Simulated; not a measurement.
# Neighbours in SrZrO₃, shell by shell

SrZrO₃ in the cubic space group Pm3̄m, with a = 4.096 Å. The picture shows the structure after relaxing cell and atoms with LDA.

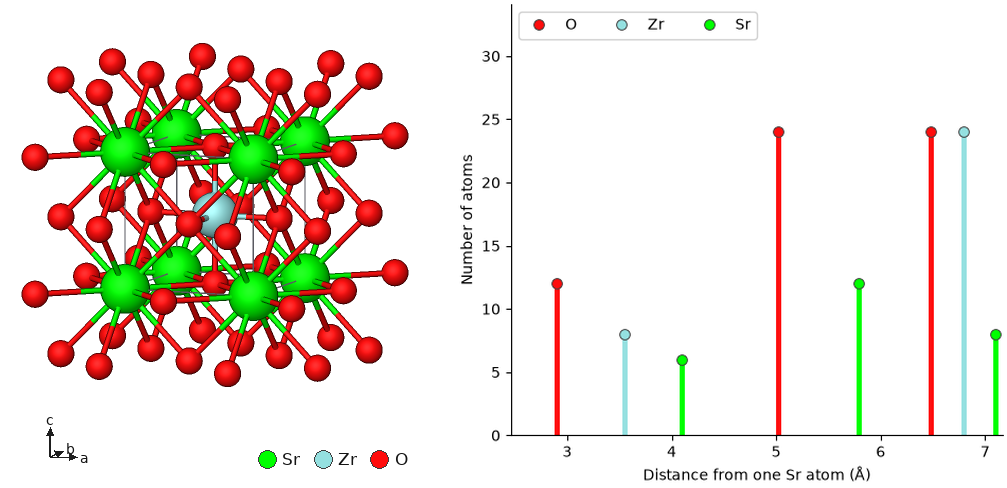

Counting outward from one Sr, the atoms come in shells: 12 O at 2.90 Å, 8 Zr at 3.55 Å, 6 Sr at 4.10 Å and 24 O at 5.02 Å. A pair distribution function has its peaks at these distances, each broadened by the atoms' motion. The nearest other Sr atoms lie 4.10 Å away, 1.41 times as far as the first shell.

| distance (Å) | element | atoms |
| --- | --- | --- |
| 2.896 | O | 12 |
| 3.547 | Zr | 8 |
| 4.096 | Sr | 6 |
| 5.016 | O | 24 |
| 5.792 | Sr | 12 |
| 6.476 | O | 24 |
| 6.792 | Zr | 24 |
| 7.094 | Sr | 8 |

This arrangement was built for the calculation; it isn't taken from a measured crystal.

The run (cell relaxation, LDA, SrZrO3, 5 atoms, k-mesh 8×8×8, cutoff 420 eV) took 1.3 s on 4 threads of Intel Xeon 6975P-C (Granite Rapids), shared host.
